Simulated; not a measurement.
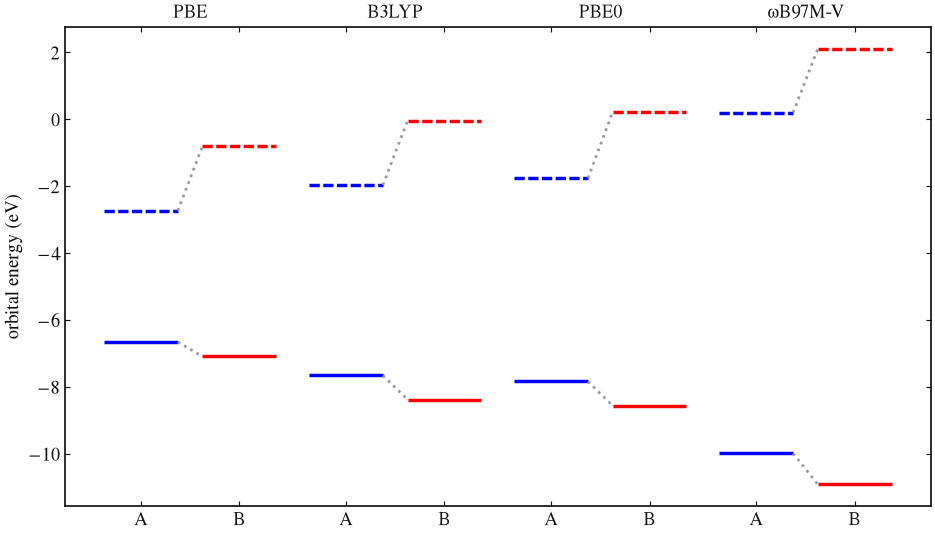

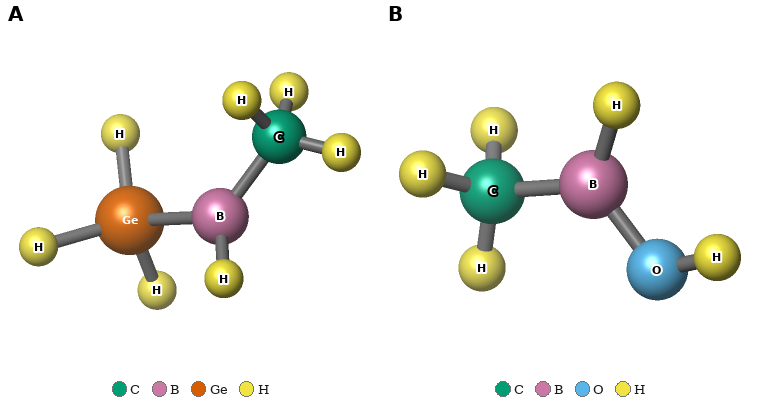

One change: A, CH₇BGe (SMILES C[BH][GeH3]), becomes B, CH₅BO (SMILES CBO). GeH₃ on B is replaced by OH. HOMO (solid) and LUMO (dashed) computed in def2-TZVPP at PBE0-D4/def2-TZVP geometries, both minima by their frequencies, gas phase. Empty levels above zero depend strongly on the basis.

**What does the change do to HOMO and LUMO?**

PBE: the HOMO falls by 0.43 eV, the LUMO rises by 1.93 eV, and the separation goes from 3.93 to 6.29 eV. B3LYP: the HOMO falls by 0.72 eV, the LUMO rises by 1.92 eV, and the separation goes from 5.70 to 8.33 eV. PBE0: the HOMO falls by 0.72 eV, the LUMO rises by 1.97 eV, and the separation goes from 6.08 to 8.78 eV. ωB97M-V: the HOMO falls by 0.93 eV, the LUMO rises by 1.90 eV, and the separation goes from 10.19 to 13.02 eV.

**Do the functionals agree on the effect?**

They agree on the direction for both levels; the HOMO shift lies between −0.93 and −0.43 eV and the LUMO shift between 1.90 and 1.97 eV, while the separations themselves differ by up to 6.7 eV between functionals.
